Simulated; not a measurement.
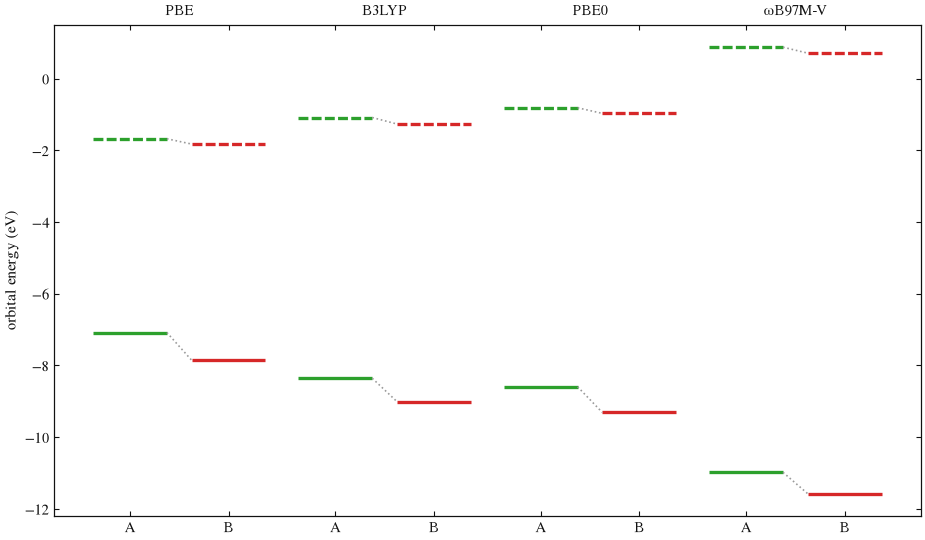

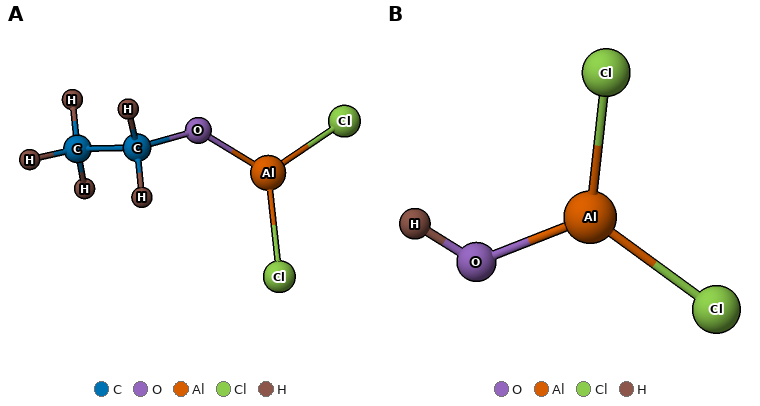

One change: A, C₂H₅AlCl₂O (SMILES CC[O][Al]([Cl])[Cl]), becomes B, AlHOCl₂ (SMILES [OH][Al]([Cl])[Cl]). C₂H₅ on O is replaced by H. HOMO (solid) and LUMO (dashed) computed in def2-TZVPP at PBE0-D4/def2-TZVP geometries, both minima by their frequencies, gas phase. Empty levels above zero depend strongly on the basis.

What does the change do to HOMO and LUMO?

Answer. PBE: the HOMO falls by 0.77 eV, the LUMO falls by 0.15 eV, and the separation goes from 5.41 to 6.03 eV. B3LYP: the HOMO falls by 0.65 eV, the LUMO falls by 0.18 eV, and the separation goes from 7.27 to 7.74 eV. PBE0: the HOMO falls by 0.72 eV, the LUMO falls by 0.16 eV, and the separation goes from 7.78 to 8.34 eV. ωB97M-V: the HOMO falls by 0.59 eV, the LUMO falls by 0.17 eV, and the separation goes from 11.86 to 12.29 eV.

Do the functionals agree on the effect?

Answer. They agree on the direction for both levels; the HOMO shift lies between −0.77 and −0.59 eV and the LUMO shift between −0.18 and −0.15 eV, while the separations themselves differ by up to 6.5 eV between functionals.

Note: one conformer of each flexible molecule.
